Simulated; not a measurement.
**CdTe: single-point calculation**

The run: single-point calculation of CdTe (2 atoms in the cell). Method and program: DFT PBE, scalar-relativistic, plane waves, PAW, no spin polarisation.

It belongs to a series of runs on one base structure; here: bands on a fine mesh, Fermi surface.

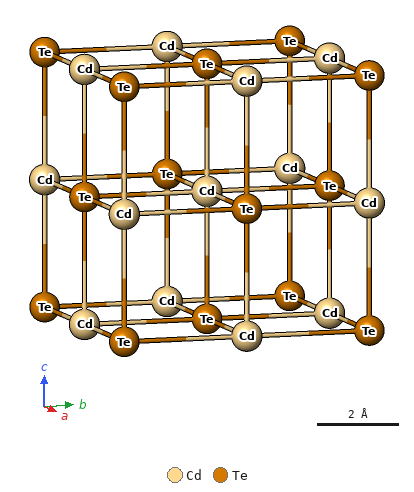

*The structure as given in the input (ball-and-stick view of the cell 4 times as large as that of the calculation, set on its symmetry axes, seen slightly off an axis).*

Near neighbours in the crystal (not all of them lie inside the picture): Cd has 6 Te at 3.20 Å; Te has 6 Cd at 3.20 Å.

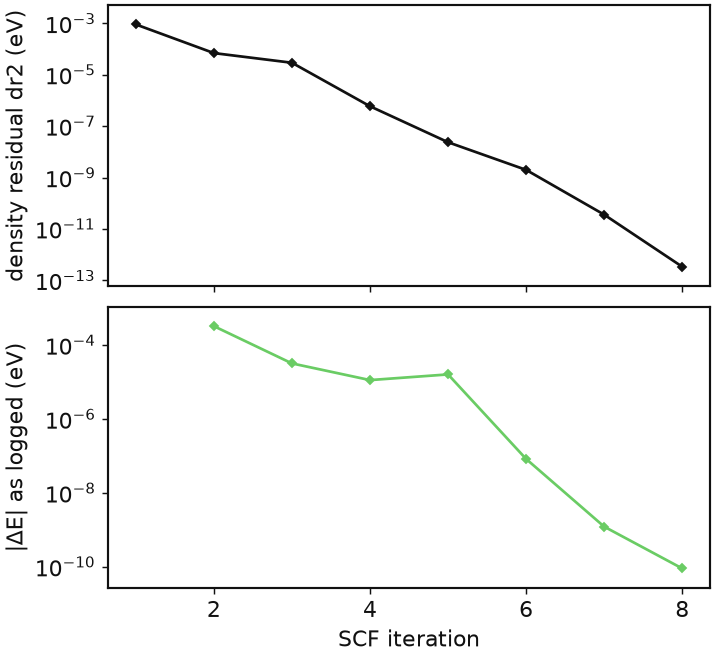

*Convergence of the self-consistent field: density residual dr2 and size of the energy change against the SCF iteration.*

The residual falls at every step.

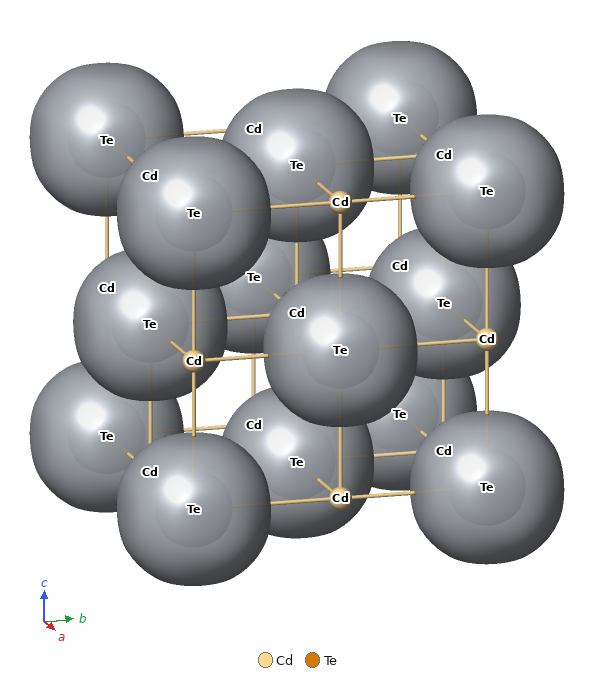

*Isosurface of the electron localisation function at 0.45 (grey), seen slightly off an axis. Core shells and regions of very low density are left out. Sticks mark near contacts. The outline is the cell set on symmetry axes.*

Along the contacts the grid gives the following. Cd–Te (3.20 Å): the ELF peaks at about 0.70 in the valence shell of Te, 1.3 Å from its nucleus, and drops to about 0.15 between the two atoms. In a PAW calculation such maps are meaningful between the atoms, not at the nuclei.

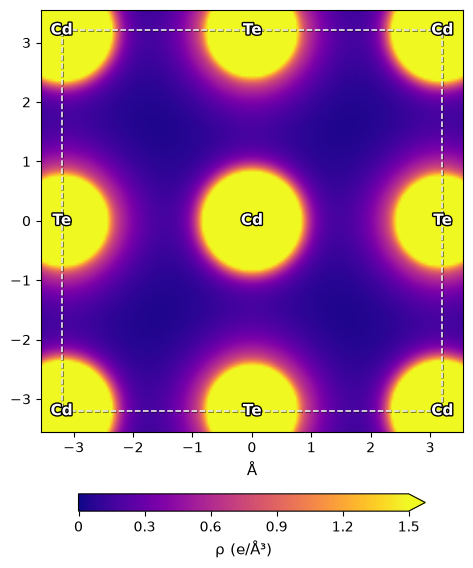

*Valence pseudo-density on the (010) plane of the conventional cell.*

Atoms in the plane: Cd and Te. Cd–Te (3.20 Å): ρ is about 0.18 e/Å³ halfway. Away from the nuclei the density in this plane falls to 0.04 e/Å³ at its lowest.

These pictures come from the run below.

The input:
```yaml
crystal:
  lattice:
    - [0.0, 3.2049986979, 3.2049986979]
    - [3.2049986979, 0.0, 3.2049986979]
    - [3.2049986979, 3.2049986979, 0.0]
  atoms:
    - { symbol: Cd, position: [0.5, 0.5, 0.5] }
    - { symbol: Te, position: [0.0, 0.0, 0.0] }
basis:
  ecutwfc: 420
  ecutrho_ratio: 4
kpoints:
  mp_grid: { grid: [10, 10, 10] }
hamiltonian:
  xc: pbe
scf:
  occupations: { method: gaussian, width: 0.05 }
output:
  forces: true
  stress: true
  eigenvalues: true
  eigenstates:
    nscf_kmesh: { grid: [16, 16, 16] }
    de_dk: true
    e_range: [-2.5, 2.5]
  write_density: true
  write_potential: true
  elf: true
  volumetric_format: npy
```

Launch command:
```bash
dft run input.yaml --threads 4 --pin off --max-ram 9216MiB --backend cpu --events-out ev --progress --plain --runs-dir out
```

The program's output:
```
Engine: dft, x86_64-unknown-linux-gnu
Pseudopotentials: kind: paw
Pseudopotential: Cd, paw, valence charge 20, recommended cutoff 420 eV (normal), Cd.paw
Pseudopotential: Te, paw, valence charge 16, recommended cutoff 420 eV (normal), Te.paw
Functional definition: PBE
  parameter kappa = 0.804
  parameter beta = 0.06672455060314922
  exchange = pbe_x(kappa = kappa, mu = beta*pi^2/3)
  correlation = pbe_c(beta = beta)
Crystal: 2 atoms, lattice volume = 65.844 Å³
Basis set: ecut = 420 eV, 1243 PW (Γ), exchange–correlation on 64×64×64 points (8 copies of the dense FFT grid, shifted against one another)
Bands: 22, of which v1, the nominal top of the filled ones, is band 18 counted from 1 (17 counted from 0)
Symmetry: 48 space group operations
Space group: Fm-3m (ITA 225), of the structure as read, at distance tolerance 4.0e-5 Å
k-points: 47 of 1000
Non-local potential: Cd, projectors of the file, l = 0: 3, l = 1: 2, l = 2: 2, l = 3: 1
Non-local potential: Te, projectors of the file, l = 0: 2, l = 1: 2, l = 2: 2, l = 3: 2
PAW form: soft (Blöchl's): semilocal exchange-correlation on the pseudo side does not see the compensation charge
PAW one-centre angular grid: Cd, 590 points (default); XC on 64 Gauss nodes
PAW one-centre angular grid: Te, 590 points (default); XC on 64 Gauss nodes
Initial density: superposition of atomic densities (neutral atoms: chi_scale 0, normalization atom), corrected by the library's trained network
Initial wavefunctions: pseudopotential atomic-orbital guess
Functional: x = pbe(κ = 0.804, μ = 0.2195149727645171), c = pbe(β = 0.06672455060314922)
SCF iter   1: F=—  HF=-15234.845567 eV  |F-HF|=—  |Δ(HF+E_count)|=         —  Δρ=8.39e-4  dr2=9.10e-4  ethr=1.77e-3  ⟨swp⟩=5.8  Hψ=4825  notcnv=0
preconditioner: auto → LDOS  [metal: Δε(μ)=0.018 eV  Ē_g=10.803 eV  σ=0.050 eV  W_gap=0.20  n_scr=14 (ndim 8)  ℏωp=19.4 eV  f_vac=0.051  D(μ)=1.55/eV (n_scr^D=14)  β→1.0]
SCF iter   2: F=—  HF=-15234.845894 eV  |F-HF|=—  |Δ(HF+E_count)|=   3.27e-4  Δρ=3.36e-4  dr2=6.97e-5  ethr=2.53e-6  ⟨swp⟩=3.0  Hψ=2096  notcnv=0
SCF iter   3: F=—  HF=-15234.845926 eV  |F-HF|=—  |Δ(HF+E_count)|=   3.20e-5  Δρ=2.51e-4  dr2=2.93e-5  ethr=1.94e-7  ⟨swp⟩=2.0  Hψ=1884  notcnv=0
SCF iter   4: F=—  HF=-15234.845915 eV  |F-HF|=—  |Δ(HF+E_count)|=   1.13e-5  Δρ=4.23e-5  dr2=5.93e-7  ethr=8.13e-8  ⟨swp⟩=2.0  Hψ=1883  notcnv=0
SCF iter   5: F=—  HF=-15234.845898 eV  |F-HF|=—  |Δ(HF+E_count)|=   1.61e-5  Δρ=8.27e-6  dr2=2.36e-8  ethr=1.65e-9  ⟨swp⟩=2.0  Hψ=1885  notcnv=0
SCF iter   6: F=—  HF=-15234.845899 eV  |F-HF|=—  |Δ(HF+E_count)|=   8.26e-8  Δρ=1.59e-6  dr2=1.98e-9  ethr=6.54e-11  ⟨swp⟩=2.0  Hψ=1697  notcnv=0
SCF iter   7: F=—  HF=-15234.845899 eV  |F-HF|=—  |Δ(HF+E_count)|=   1.21e-9  Δρ=2.67e-7  dr2=3.58e-11  ethr=5.51e-12  ⟨swp⟩=2.0  Hψ=1697  notcnv=0
SCF iter   8: F=-15234.845899 eV  HF=-15234.845899 eV  |F-HF|=5.46e-12  |Δ(HF+E_count)|=  8.91e-11  Δρ=3.21e-8  dr2=3.36e-13  ethr=1.00e-12  ⟨swp⟩=6.1  Hψ=4515  notcnv=0
SCF 1 converged in 8 iterations: F = -15234.845899 eV  dr2 = 3.36e-13
  greatest PAW one-centre occupation: 1.000 electrons in one spin orbital (limit 2), on the Cd atom at site 0 (counted from 0), in its partial waves of l = 0
NSCF: frozen V_eff on 145 k-points
SCF converged after 8 iterations
Free energy (F): -15234.845899 eV
Harris-Foulkes:  -15234.845899 eV  (|F-HF|=5.46e-12)
Internal energy: -15234.843990 eV  (E = F + TS)
E sigma→0 (E₀):  -15234.844944 eV
Entropy (-TS):   -0.001909 eV (-0.954 meV/atom)
Fermi energy:    7.866206 eV
--- Per-component energies (eV) ---
  E_band       = -771.908229
  E_kinetic    = 682.367942
  E_local      = -4934.237425  (includes V_loc(G=0)·N_el)
  E_nonlocal   = -276.498286
  E_hartree    = 2500.669573
  E_xc         = -299.019175
  E_vxc        = -323.030740  (∫ρ·V_xc dr)
  E_paw        = -8746.494017  (= ΣΔE_a)
  E_vpaw       = -921.848657  (= ΣTr[D̂ρ^β])
  E_aug_tail   = -0.000190  (compensation charges beyond the density's cutoff)
  E_ewald      = -4161.632410
  E_smearing   = -0.001909  (= −TS)
  E_closure    = -0.000000  (closes the sum)
  Σ components = -15234.845899   (vs F -15234.845899, Δ=0.00e0)
--- Forces (eV/Å), atoms counted from 1 ---
  atom   1  Cd     0.00000000     0.00000000     0.00000000
  atom   2  Te    -0.00000000     0.00000000     0.00000000
  max |Σ_I F_I| component: 7.32e-29 eV/Å
--- Stress (GPa, compression-positive) ---
       -4.522673      -0.000000      -0.000000
       -0.000000      -4.522673      -0.000000
       -0.000000       0.000000      -4.522673
  P = ⅓ Tr σ = -4.5227 GPa (-45.227 kbar)
--- Band table (eV; the first three rows and the last of 47) ---
  k-point 0: bands = ["-94.2835", "-55.3465", "-55.3465", "-55.3465", "-28.0926", "-28.0926", "-28.0910", "-28.0910", "-28.0910", "-2.9220", "-0.1899", "-0.1899", "-0.1618", "-0.1618", "-0.1618", "7.5434", "7.5434", "7.5434", "7.6121", "14.9748", "14.9748", "14.9748"]
  k-point 1: bands = ["-94.2835", "-55.3466", "-55.3466", "-55.3466", "-28.0925", "-28.0925", "-28.0909", "-28.0909", "-28.0909", "-2.8632", "-0.1972", "-0.1972", "-0.1631", "-0.1579", "-0.1579", "6.4004", "7.5632", "7.5632", "8.7162", "14.0817", "14.4092", "14.4092"]
  k-point 2: bands = ["-94.2835", "-55.3466", "-55.3466", "-55.3466", "-28.0925", "-28.0925", "-28.0909", "-28.0908", "-28.0908", "-2.6994", "-0.2184", "-0.2184", "-0.1674", "-0.1455", "-0.1455", "5.2934", "7.6204", "7.6204", "9.6747", "13.1309", "13.4772", "13.4772"]
  k-point 46: bands = ["-94.2835", "-55.3466", "-55.3466", "-55.3466", "-28.0927", "-28.0922", "-28.0908", "-28.0905", "-28.0901", "-2.2540", "-0.2176", "-0.1674", "-0.1327", "-0.0862", "0.2463", "5.0466", "5.1003", "5.5964", "9.4223", "12.8590", "13.7618", "15.0051"]
--- Fermi surface from the table of eigenstates, both spin states counted (twice the sheets' area in a run without spin) ---
  How far the three rows differ hints at the mesh's error and does not bound it.
  reading                E - E_F (eV)   area (Å⁻²)  resistivity times mean free path along x, y, z (Ω·m²), under one mean free path over the surface
  by tetrahedra               -0.0663       14.066  2.1735e-15  2.1735e-15  2.1735e-15
  by the states' slopes  not read: the table lacks a row of a band that the level cuts (widen output.eigenstates.e_range, raise output.eigenstates.top_band)
  on every second point       -0.1079       10.493  2.9135e-15  2.9135e-15  2.9135e-15
```

Key numbers:

| quantity | value |
| --- | --- |
| outcome | converged |
| space group (tolerance 0.01 Å) | Fm-3m (225) |
| electrons treated | 36 |
| free energy | −15234.8459 eV |
| Fermi energy | 7.866 eV |
| gap on the k-point mesh | none (metallic) |
| pressure | −4.52 GPa |
| largest force (length of the vector) | under 0.001 eV/Å |
| hardware | 4 threads of AMD EPYC (Zen 3), 32 GiB of memory available, shared host |
| wall time | 3.2 s (CPU time 11 s) |
| peak memory | 0.45 GiB |
